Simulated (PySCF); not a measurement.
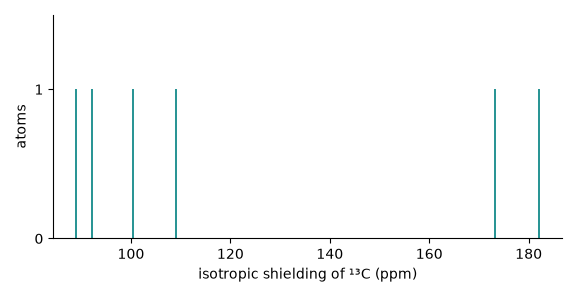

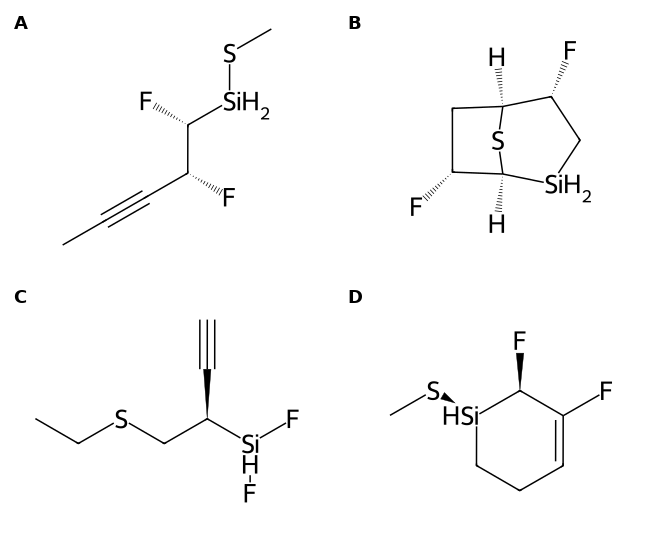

The sticks are computed shieldings of one of the molecules, for one fixed geometry (GFN2-xTB) with near-equal lines merged to their mean. Low shielding means a high chemical shift. Method: GIAO PBE0/pcSseg-1 NMR shielding, non-relativistic, gas phase (PySCF 2.14.0).

> Match the spectrum to a structure.

A, `CC#C[C@@H](F)[C@H](F)[SiH2]SC`. Its 6 C atoms give lines at 89.0, 92.2, 100.4, 109.0, 173.1, 182.0 ppm.

The geometry is semi-empirical. Around Si such bond lengths and angles can be off by a tenth of an ångström or more and by several degrees, and values that hang on the shape move with them.

Cost: 4 timed runs behind this (PBE0/pcSseg-1 NMR shielding; inputs of 20 atoms) needed 95 s to 2 min of wall time each, on one thread of Arm Neoverse N1. The hosts were shared, so the times are rough.
